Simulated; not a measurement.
# States layer by layer in Mo(211)

The density of states of Mo(211), projected onto the atoms of each layer (PBE-D3(BJ), 22 × 14 k-points in the plane). Symbols along the top name the layers, the dashed line is the Fermi level. The brightest or darkest 1 % of values share one colour.

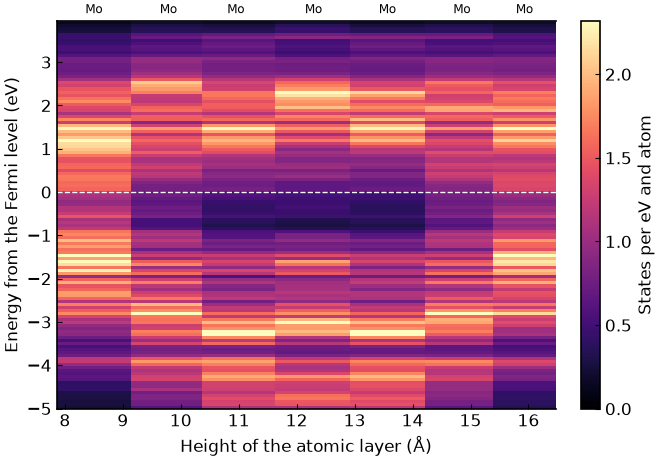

Within 1 eV of the Fermi level the lowest layer holds 1.41 states per eV and atom, the topmost 1.17 and the middle one 0.67.

Values given without a source come from calculations.

The run (SCF and DOS, PBE-D3(BJ), Mo, 7 atoms, k-mesh 22×14×1, cutoff 420 eV) took 5.8 min on 2 threads of Arm Neoverse N1, shared host.
